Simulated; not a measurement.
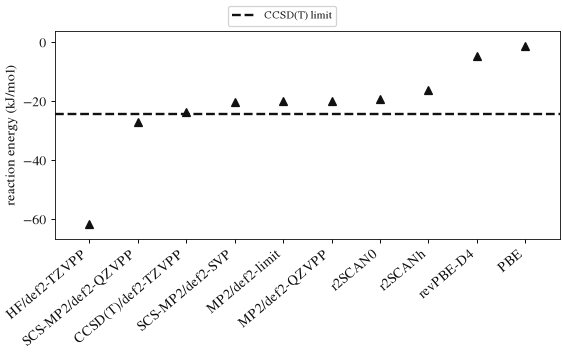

Electronic reaction energy of Si₂NH₆Cl (N[SiH]([SiH3])Cl) + BSiNH₅Cl (B[SiH](N)Cl) → BSi₂H₆Cl (B[SiH]([SiH3])Cl) + SiN₂H₅Cl (N[SiH](N)Cl) (SMILES in brackets) at several levels (functionals in def2-TZVPP unless a basis is named), isolated molecules at PBE0-D4 triple-zeta geometries, minima by their frequencies, no zero-point or thermal terms. The line is frozen-core CCSD(T) at the basis limit (MP2 extrapolated from triple and quadruple zeta, plus CCSD(T) less MP2 in a smaller set). No dispersion term is added to r2SCAN0, r2SCANh and PBE. The distance of SCS-MP2/def2-QZVPP, CCSD(T)/def2-TZVPP, SCS-MP2/def2-SVP and MP2/def2-QZVPP to the limit includes basis error.

> Which level comes closest to the line (CCSD(T) limit), and which misses most?

Closest CCSD(T)/def2-TZVPP (−23.6 kJ/mol), against −24.4 kJ/mol; farthest HF/def2-TZVPP (−61.8 kJ/mol).

> What range do the values span, the line included?

From −61.8 kJ/mol (HF/def2-TZVPP) to −1.2 kJ/mol (PBE).
